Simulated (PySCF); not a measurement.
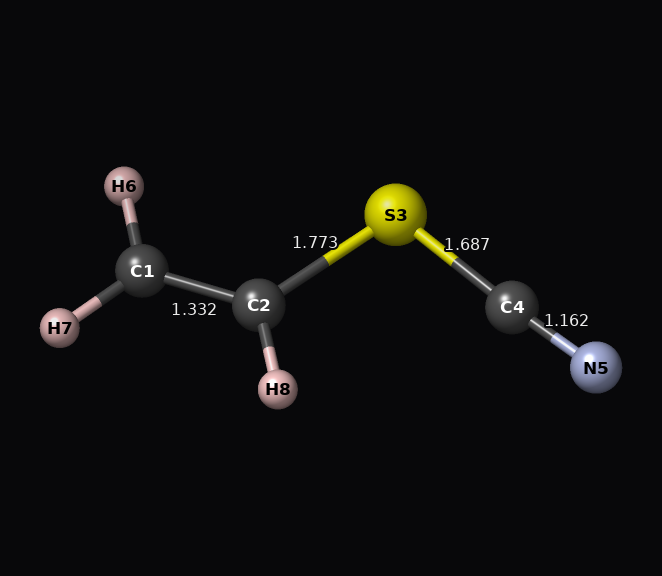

Bond lengths are marked in Å; every bond is drawn as one stick. Computed geometry: PBE0-D3(BJ)/def2-SVP optimisation. No frequency run is at hand to confirm it as a minimum.

Question: Which of the marked bonds are single, double, triple or aromatic?

Answer: C1–C2 double; C2–S3 single; S3–C4 single; C4–N5 triple.

Question: Give the structure as SMILES.

Answer: C=CSC#N

The PBE0-D3(BJ)/def2-SVP geometry optimisation behind this (8 atoms in its input) took 12 s of wall time on one thread (processor not recorded).
